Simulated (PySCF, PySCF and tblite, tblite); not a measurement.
# C₅H₉NO: conformers and averaged spectra

Which conformers does C₅H₉NO (`C=CC(=O)N(C)C`) populate, and what do their averaged NMR parameters look like?

Programs: PySCF 2.14.0 with density-fitted response routines of our own, and tblite 0.8.0. All values are computed, except where a source is named. Atoms count from 0 throughout.

## 1. The molecule as given

16 atoms, charge 0, multiplicity 1; geometry from: MMFF94s geometry.

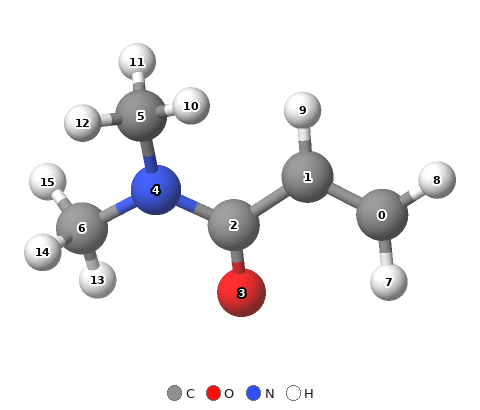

The starting geometry (carbon grey, oxygen red, nitrogen blue, hydrogen white), atoms numbered.

## 2. GFN2-xTB relaxation, conformer 1

What the job is given:

```
{"job": {"xc": "GFN2-xTB", "basis": "xTB", "kind": "relax"}, "charge": 0, "multiplicity": 1}
C      2.783300     0.240200     0.408400
C      1.631000    -0.245400    -0.104900
C      0.327400     0.234200     0.403500
O      0.240600     0.792400     1.490000
N     -0.780300     0.018400    -0.411500
C     -0.733500    -0.472000    -1.790600
C     -2.104600     0.296700     0.106400
H      2.773500     1.023700     1.174800
H      3.743200    -0.128400     0.076900
H      1.657200    -1.043000    -0.825500
H      0.225500    -0.249500    -2.265700
H     -0.892500    -1.556200    -1.771700
H     -1.523300     0.007200    -2.366500
H     -2.079600     0.570300     1.164300
H     -2.551700     1.123000    -0.459700
H     -2.723900    -0.602500     0.008500
```

Command:

```sh
OMP_NUM_THREADS=1 python ens_run.py task.json out
```

One launch serves the whole session.

Standard output:

```text
step      E/eV     max force
  0    -605.54499    1.571
  1    -605.58837    1.038
  2    -605.60844    0.313
  3    -605.61902    0.318
  4    -605.62522    0.199
  5    -605.62919    0.159
  6    -605.63265    0.133
  7    -605.63465    0.092
  8    -605.63555    0.099
  9    -605.63606    0.082
 10    -605.63651    0.067
 11    -605.63710    0.058
 12    -605.63747    0.050
 13    -605.63783    0.048
 14    -605.63810    0.042
 15    -605.63837    0.038
 16    -605.63837    0.038
 17    -605.63848    0.028
 18    -605.63864    0.036
 19    -605.63872    0.028
 20    -605.63890    0.041
 21    -605.63905    0.038
 22    -605.63918    0.031
 23    -605.63933    0.042
 24    -605.63950    0.040
 25    -605.63967    0.045
 26    -605.63983    0.037
 27    -605.64001    0.034
 28    -605.64019    0.039
 29    -605.64039    0.035
 30    -605.64063    0.048
 31    -605.64091    0.050
 32    -605.64119    0.042
 33    -605.64142    0.038
 34    -605.64158    0.028
 35    -605.64171    0.030
 36    -605.64184    0.030
 37    -605.64197    0.031
 38    -605.64209    0.036
 39    -605.64222    0.036
 40    -605.64236    0.034
 41    -605.64253    0.037
 42    -605.64271    0.034
 43    -605.64287    0.039
 44    -605.64303    0.043
 45    -605.64317    0.041
 46    -605.64332    0.030
 47    -605.64346    0.030
 48    -605.64356    0.027
 49    -605.64362    0.018
 50    -605.64367    0.014
 51    -605.64371    0.019
 52    -605.64375    0.025
 53    -605.64380    0.026
 54    -605.64388    0.021
 55    -605.64395    0.021
 56    -605.64401    0.021
 57    -605.64406    0.023
 58    -605.64411    0.018
 59    -605.64416    0.016
 60    -605.64419    0.012
 61    -605.64420    0.009
 62    -605.64421    0.009
 63    -605.64422    0.008
 64    -605.64424    0.010
 65    -605.64426    0.011
 66    -605.64428    0.013
 67    -605.64430    0.015
 68    -605.64434    0.016
 69    -605.64439    0.018
 70    -605.64444    0.017
 71    -605.64448    0.012
 72    -605.64450    0.010
 73    -605.64452    0.011
 74    -605.64454    0.009
 75    -605.64455    0.009
 76    -605.64456    0.007
 77    -605.64456    0.006
 78    -605.64457    0.006
 79    -605.64458    0.008
 80    -605.64459    0.007
 81    -605.64460    0.008
 82    -605.64461    0.005
 83    -605.64461    0.003
```

The energy fell by 0.100 eV, and the atoms moved 0.11 Å (root mean square).

GFN2-xTB relaxation, conformer 2:

What the job is given:

```
{"job": {"xc": "GFN2-xTB", "basis": "xTB", "kind": "relax"}, "charge": 0, "multiplicity": 1}
C      2.072900    -0.645300     1.216900
C      1.792000     0.384600     0.385200
C      0.466500     1.011400     0.347900
O      0.377900     2.219100     0.605300
N     -0.624300     0.229900    -0.013300
C     -1.963800     0.789700     0.095700
C     -0.539500    -1.113300    -0.568200
H      1.306100    -1.070500     1.859900
H      3.072800    -1.052300     1.284900
H      2.565400     0.866400    -0.182500
H     -1.961300     1.757200     0.603400
H     -2.381200     0.912300    -0.903000
H     -2.587400     0.097300     0.679600
H      0.468000    -1.361800    -0.918800
H     -0.843900    -1.815300     0.215700
H     -1.227800    -1.200500    -1.401700
```

Standard output:

```text
step      E/eV     max force
  0    -605.48337    2.278
  1    -605.54535    1.693
  2    -605.58280    0.341
  3    -605.59426    0.276
  4    -605.60655    0.292
  5    -605.61114    0.215
  6    -605.61575    0.188
  7    -605.61855    0.142
  8    -605.62014    0.090
  9    -605.62079    0.062
 10    -605.62136    0.076
 11    -605.62197    0.078
 12    -605.62264    0.072
 13    -605.62326    0.071
 14    -605.62377    0.055
 15    -605.62417    0.053
 16    -605.62449    0.051
 17    -605.62474    0.044
 18    -605.62496    0.040
 19    -605.62496    0.040
 20    -605.62506    0.032
 21    -605.62526    0.032
 22    -605.62533    0.028
 23    -605.62548    0.047
 24    -605.62566    0.055
 25    -605.62579    0.040
 26    -605.62593    0.032
 27    -605.62608    0.036
 28    -605.62629    0.047
 29    -605.62656    0.040
 30    -605.62689    0.048
 31    -605.62735    0.054
 32    -605.62796    0.064
 33    -605.62865    0.069
 34    -605.62921    0.063
 35    -605.62960    0.047
 36    -605.62989    0.044
 37    -605.63016    0.047
 38    -605.63044    0.048
 39    -605.63065    0.033
 40    -605.63076    0.026
 41    -605.63083    0.020
 42    -605.63090    0.017
 43    -605.63097    0.020
 44    -605.63103    0.020
 45    -605.63107    0.017
 46    -605.63110    0.017
 47    -605.63113    0.014
 48    -605.63115    0.009
 49    -605.63116    0.007
 50    -605.63116    0.007
 51    -605.63117    0.006
 52    -605.63118    0.008
 53    -605.63119    0.009
 54    -605.63120    0.009
 55    -605.63122    0.012
 56    -605.63125    0.014
 57    -605.63128    0.015
 58    -605.63131    0.015
 59    -605.63133    0.011
 60    -605.63134    0.009
 61    -605.63135    0.008
 62    -605.63136    0.007
 63    -605.63137    0.007
 64    -605.63137    0.006
 65    -605.63138    0.007
 66    -605.63138    0.009
 67    -605.63140    0.010
 68    -605.63141    0.012
 69    -605.63142    0.012
 70    -605.63143    0.007
 71    -605.63144    0.005
 72    -605.63144    0.005
 73    -605.63145    0.004
 74    -605.63145    0.006
 75    -605.63145    0.005
 76    -605.63145    0.004
 77    -605.63146    0.004
```

Gain 0.148 eV; displacement 0.11 Å root mean square.

## 3. Shieldings, conformer 1: PBE0/pcSseg-1 in chloroform

What the job is given:

```
{"job": {"xc": "PBE0", "basis": "pcSseg-1", "solvent": "chloroform", "kind": "nmr", "pop": true}, "charge": 0, "multiplicity": 1}
C      2.734578     0.242798     0.350684
C      1.606938    -0.301795    -0.077602
C      0.292660     0.168387     0.438278
O      0.176330     0.648719     1.553248
N     -0.770894     0.017072    -0.392958
C     -0.681618    -0.455195    -1.753586
C     -2.094342     0.332670     0.090831
H      2.709643     1.062052     1.050220
H      3.702714    -0.099160     0.025374
H      1.608886    -1.134935    -0.764945
H      0.221230    -0.083386    -2.236385
H     -0.690655    -1.549501    -1.802960
H     -1.541661    -0.082431    -2.309224
H     -2.003453     0.653437     1.126831
H     -2.539338     1.138307    -0.497955
H     -2.738616    -0.548095     0.036631
```

Standard output:

```text
coarse grid: 13160 points
cycle   1  E = -325.3119966458  dE =  1.004e+00  |g| = 8.278e-01  |ddm| = 3.469e+00
cycle   2  E = -324.9092188408  dE =  4.028e-01  |g| = 1.655e+00  |ddm| = 2.214e+00
cycle   3  E = -325.4394180985  dE = -5.302e-01  |g| = 1.696e-01  |ddm| = 1.676e+00
cycle   4  E = -325.4454291433  dE = -6.011e-03  |g| = 6.645e-02  |ddm| = 1.762e-01
cycle   5  E = -325.4462854928  dE = -8.563e-04  |g| = 2.256e-02  |ddm| = 5.248e-02
cycle   6  E = -325.4463933901  dE = -1.079e-04  |g| = 4.475e-03  |ddm| = 1.780e-02
cycle   7  E = -325.4463971047  dE = -3.715e-06  |g| = 1.307e-03  |ddm| = 3.317e-03
final grid: 126592 points
cycle   8  E = -325.4975366873  dE = -2.475e-05  |g| = 1.274e-02  |ddm| = 3.065e-02
cycle   9  E = -325.4974654626  dE =  7.122e-05  |g| = 2.316e-02  |ddm| = 2.715e-02
cycle  10  E = -325.4975694757  dE = -1.040e-04  |g| = 2.683e-03  |ddm| = 1.871e-02
cycle  11  E = -325.4975709642  dE = -1.489e-06  |g| = 2.319e-04  |ddm| = 1.785e-03
cycle  12  E = -325.4975709715  dE = -7.327e-09  |g| = 1.328e-04  |ddm| = 3.106e-04
cycle  13  E = -325.4975709752  dE = -3.635e-09  |g| = 2.873e-05  |ddm| = 1.247e-04
cycle  14  E = -325.4975709753  dE = -1.701e-10  |g| = 8.764e-06  |ddm| = 2.330e-05
converged SCF energy = -325.4975709753

GIAO shielding tensors (ppm)
atom      isotropic    diamagn.    paramagn.     s11        s22        s33       span
  0 C       50.116     252.805    -202.690    -71.365     47.511    174.201    245.566
  1 C       48.540     259.434    -210.894    -71.750     60.987    156.385    228.134
  2 C       16.656     247.891    -231.236    -62.325     21.698     90.594    152.919
  3 O      -29.800     404.786    -434.586   -293.953   -134.202    338.754    632.707
  4 N      145.383     333.840    -188.457     34.564    172.520    229.065    194.502
  5 C      149.472     246.361     -96.888    129.004    135.543    183.870     54.867
  6 C      151.912     246.145     -94.233    128.167    143.275    184.294     56.127
  7 H       25.040      30.930      -5.890     21.177     24.644     29.300      8.123
  8 H       25.505      28.163      -2.658     22.635     25.224     28.656      6.022
  9 H       24.854      32.900      -8.047     21.431     23.028     30.102      8.671
 10 H       28.376      30.582      -2.207     23.996     27.789     33.342      9.346
 11 H       28.385      29.886      -1.501     24.497     25.895     34.763     10.266
 12 H       28.832      29.532      -0.700     24.194     27.814     34.486     10.292
 13 H       27.033      30.821      -3.788     21.660     27.936     31.504      9.844
 14 H       29.267      29.607      -0.340     24.687     27.256     35.858     11.172
 15 H       29.147      29.509      -0.362     24.452     27.151     35.839     11.387
```

It took 21 s on 1 thread of Arm Neoverse V2, shared host; peak memory 0.88 GiB.

This run: HOMO -6.90 eV, LUMO -0.86 eV; dipole 4.72 D.

Orbitals, density, ELF and potential are computed afterwards from the orbital file.

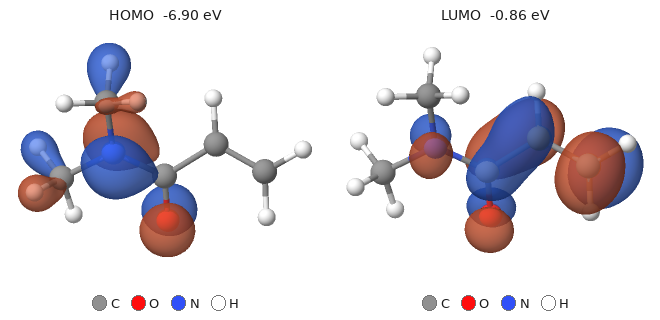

Frontier orbitals at PBE0/pcSseg-1; each surface holds 70 % of the orbital's density, blue and red mark the sign.

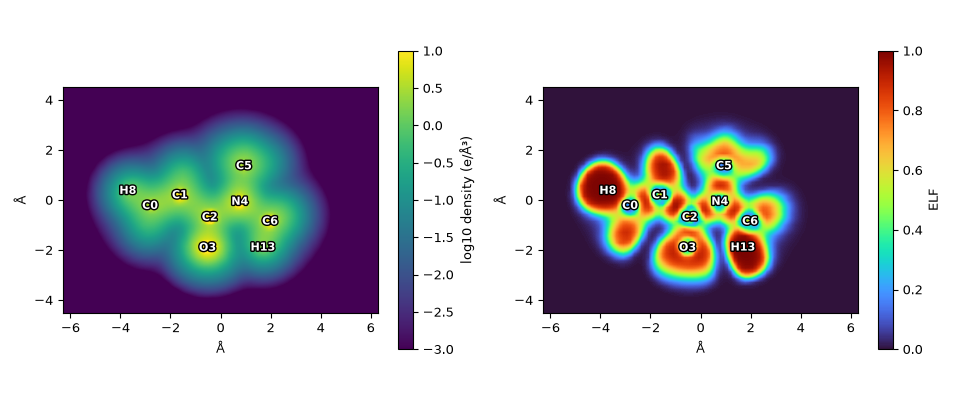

Density (left) and ELF (right) in a plane through or near 9 of the atoms.

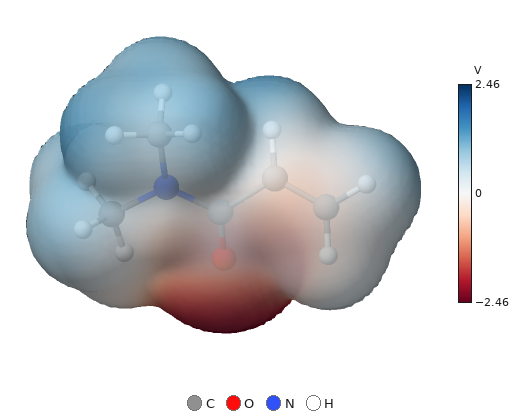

The potential that a unit positive charge feels on the 0.002 e/bohr³ surface, from -2.46 V near O3 to 1.25 V near H12.

## 4. Shieldings, conformer 2: PBE0/pcSseg-1 in chloroform

What the job is given:

```
{"job": {"xc": "PBE0", "basis": "pcSseg-1", "solvent": "chloroform", "kind": "nmr", "pop": false}, "charge": 0, "multiplicity": 1}
C      2.117998    -0.648220     1.169152
C      1.774036     0.360126     0.386521
C      0.423079     0.994457     0.382749
O      0.300708     2.156719     0.729486
N     -0.632738     0.236245     0.004774
C     -1.961912     0.798516     0.062121
C     -0.555289    -1.103242    -0.516810
H      1.400579    -1.152873     1.795793
H      3.133670    -1.003890     1.226106
H      2.512805     0.892872    -0.196928
H     -1.886524     1.804299     0.470550
H     -2.402684     0.844669    -0.936746
H     -2.601449     0.188796     0.704339
H      0.477562    -1.377020    -0.715358
H     -0.984372    -1.819650     0.190637
H     -1.123069    -1.162861    -1.449303
```

Standard output:

```text
coarse grid: 13160 points
cycle   1  E = -325.3117240539  dE =  1.009e+00  |g| = 8.245e-01  |ddm| = 3.455e+00
cycle   2  E = -324.8970075164  dE =  4.147e-01  |g| = 1.670e+00  |ddm| = 1.976e+00
cycle   3  E = -325.4363273552  dE = -5.393e-01  |g| = 1.820e-01  |ddm| = 1.502e+00
cycle   4  E = -325.4433144037  dE = -6.987e-03  |g| = 6.831e-02  |ddm| = 1.880e-01
cycle   5  E = -325.4441989016  dE = -8.845e-04  |g| = 2.515e-02  |ddm| = 5.346e-02
cycle   6  E = -325.4443358617  dE = -1.370e-04  |g| = 4.778e-03  |ddm| = 1.970e-02
cycle   7  E = -325.4443402032  dE = -4.341e-06  |g| = 1.715e-03  |ddm| = 3.839e-03
final grid: 126592 points
cycle   8  E = -325.4948745532  dE = -2.352e-05  |g| = 1.261e-02  |ddm| = 2.829e-02
cycle   9  E = -325.4948016840  dE =  7.287e-05  |g| = 2.323e-02  |ddm| = 2.565e-02
cycle  10  E = -325.4949068204  dE = -1.051e-04  |g| = 2.567e-03  |ddm| = 1.757e-02
cycle  11  E = -325.4949081803  dE = -1.360e-06  |g| = 2.296e-04  |ddm| = 1.704e-03
cycle  12  E = -325.4949081877  dE = -7.455e-09  |g| = 1.318e-04  |ddm| = 2.581e-04
cycle  13  E = -325.4949081913  dE = -3.616e-09  |g| = 3.728e-05  |ddm| = 1.060e-04
cycle  14  E = -325.4949081916  dE = -3.020e-10  |g| = 1.064e-05  |ddm| = 3.514e-05
converged SCF energy = -325.4949081916

GIAO shielding tensors (ppm)
atom      isotropic    diamagn.    paramagn.     s11        s22        s33       span
  0 C       56.477     254.953    -198.476    -60.800     58.581    171.649    232.449
  1 C       45.784     258.583    -212.799    -70.129     60.888    146.593    216.722
  2 C       14.353     247.141    -232.787    -63.317     21.369     85.008    148.325
  3 O      -44.956     402.364    -447.320   -324.865   -147.496    337.494    662.359
  4 N      138.837     333.191    -194.354     25.557    176.567    214.389    188.832
  5 C      153.636     245.780     -92.144    125.508    150.129    185.271     59.763
  6 C      146.863     248.098    -101.235    126.127    133.268    181.194     55.067
  7 H       25.980      31.975      -5.995     21.793     25.675     30.472      8.679
  8 H       25.609      28.351      -2.742     22.757     25.670     28.400      5.644
  9 H       25.241      30.267      -5.026     24.069     24.531     27.122      3.053
 10 H       27.010      30.541      -3.531     21.844     27.679     31.507      9.663
 11 H       29.360      29.366      -0.007     24.753     27.225     36.100     11.347
 12 H       29.231      29.352      -0.120     24.552     27.261     35.881     11.329
 13 H       27.593      31.979      -4.387     22.638     28.991     31.148      8.510
 14 H       28.654      31.013      -2.360     25.057     26.101     34.802      9.746
 15 H       28.935      30.765      -1.829     24.694     26.917     35.195     10.501
```

Wall time 14 s (1 thread of Arm Neoverse V2, shared host); peak memory 0.88 GiB.

This run: HOMO -6.99 eV, LUMO -0.42 eV; dipole 4.89 D.

## 5. Couplings, conformer 1: B3LYP/6-31G*+pcJ-1

What the job is given:

```
{"job": {"xc": "B3LYP", "basis": {"default": "6-31G*", "H": "pcJ-1"}, "nuclei": ["H", "F", "P", "Si", "B"], "kind": "j"}, "charge": 0, "multiplicity": 1}
C      2.734578     0.242798     0.350684
C      1.606938    -0.301795    -0.077602
C      0.292660     0.168387     0.438278
O      0.176330     0.648719     1.553248
N     -0.770894     0.017072    -0.392958
C     -0.681618    -0.455195    -1.753586
C     -2.094342     0.332670     0.090831
H      2.709643     1.062052     1.050220
H      3.702714    -0.099160     0.025374
H      1.608886    -1.134935    -0.764945
H      0.221230    -0.083386    -2.236385
H     -0.690655    -1.549501    -1.802960
H     -1.541661    -0.082431    -2.309224
H     -2.003453     0.653437     1.126831
H     -2.539338     1.138307    -0.497955
H     -2.738616    -0.548095     0.036631
```

Standard output:

```text
coarse grid: 13160 points
cycle   1  E = -325.7960042821  dE =  9.994e-01  |g| = 9.037e-01  |ddm| = 3.545e+00
cycle   2  E = -325.0020978287  dE =  7.939e-01  |g| = 2.116e+00  |ddm| = 3.395e+00
cycle   3  E = -325.9549967378  dE = -9.529e-01  |g| = 2.465e-01  |ddm| = 2.804e+00
cycle   4  E = -325.9683619087  dE = -1.337e-02  |g| = 1.031e-01  |ddm| = 3.240e-01
cycle   5  E = -325.9705820327  dE = -2.220e-03  |g| = 3.478e-02  |ddm| = 9.811e-02
cycle   6  E = -325.9708441006  dE = -2.621e-04  |g| = 7.555e-03  |ddm| = 3.300e-02
cycle   7  E = -325.9708557458  dE = -1.165e-05  |g| = 2.053e-03  |ddm| = 6.781e-03
cycle   8  E = -325.9708565924  dE = -8.466e-07  |g| = 7.866e-04  |ddm| = 2.193e-03
final grid: 126592 points
cycle   9  E = -325.9145775213  dE = -3.934e-05  |g| = 7.508e-03  |ddm| = 2.571e-02
cycle  10  E = -325.9145590696  dE =  1.845e-05  |g| = 1.187e-02  |ddm| = 1.628e-02
cycle  11  E = -325.9145899114  dE = -3.084e-05  |g| = 3.169e-03  |ddm| = 1.225e-02
cycle  12  E = -325.9145919552  dE = -2.044e-06  |g| = 2.769e-04  |ddm| = 2.876e-03
cycle  13  E = -325.9145919629  dE = -7.743e-09  |g| = 2.102e-04  |ddm| = 3.867e-04
cycle  14  E = -325.9145919741  dE = -1.112e-08  |g| = 3.580e-05  |ddm| = 1.981e-04
cycle  15  E = -325.9145919744  dE = -3.042e-10  |g| = 1.054e-05  |ddm| = 3.897e-05
converged SCF energy = -325.9145919744

Indirect spin-spin couplings (Hz)
  i      j    bonds     total        FC       PSO       DSO        SD
  7 H    8 H    2      0.619     1.404     2.762    -3.547         -
  7 H    9 H    3     16.724    18.330     1.595    -3.201         -
  7 H   11 H    6     -0.346     0.018     0.722    -1.087         -
  7 H   12 H    6     -0.318     0.020     0.699    -1.038         -
  7 H   13 H    6     -0.192    -0.017     0.347    -0.522         -
  7 H   14 H    6     -0.364    -0.131     0.447    -0.680         -
  7 H   15 H    6     -0.602    -0.275     0.680    -1.007         -
  8 H    9 H    3     11.654    12.159     0.138    -0.644         -
  8 H   11 H    6     -0.204    -0.008     0.412    -0.609         -
  8 H   12 H    6     -0.408    -0.092     0.675    -0.991         -
  8 H   13 H    6     -0.345     0.008     0.692    -1.045         -
  8 H   14 H    6     -0.379    -0.062     0.635    -0.952         -
  8 H   15 H    6     -0.645    -0.324     0.656    -0.976         -
  9 H   10 H    5      1.304     0.529    -1.442     2.217         -
  9 H   11 H    5      0.446    -0.107    -1.143     1.697         -
  9 H   13 H    5     -0.368     0.036     0.878    -1.282         -
  9 H   14 H    5      0.153     0.501     0.868    -1.216         -
 10 H   11 H    2    -11.607   -11.156     1.921    -2.373         -
 10 H   12 H    2    -15.709   -15.227     1.839    -2.321         -
 10 H   13 H    4      1.557     2.132     1.339    -1.914         -
 10 H   15 H    4     -1.250    -0.667     1.294    -1.877         -
 11 H   12 H    2    -13.813   -13.353     1.915    -2.375         -
 11 H   13 H    4     -0.799    -0.273     1.179    -1.705         -
 11 H   14 H    4     -1.040    -0.584     1.030    -1.486         -
 11 H   15 H    4     -0.483    -0.543    -0.227     0.288         -
 12 H   13 H    4      0.506     1.043     1.217    -1.754         -
 12 H   15 H    4      0.257     0.127    -0.280     0.410         -
 13 H   14 H    2    -14.477   -13.989     1.839    -2.327         -
 13 H   15 H    2    -14.466   -13.966     1.860    -2.359         -
 14 H   15 H    2    -11.174   -10.709     2.013    -2.479         -
```

It took 19 s on 1 thread of Arm Neoverse V2, shared host; peak memory 0.91 GiB.

Key values: HOMO -6.39 eV, LUMO -0.71 eV; dipole 3.53 D.

[end of part 1 of 2]
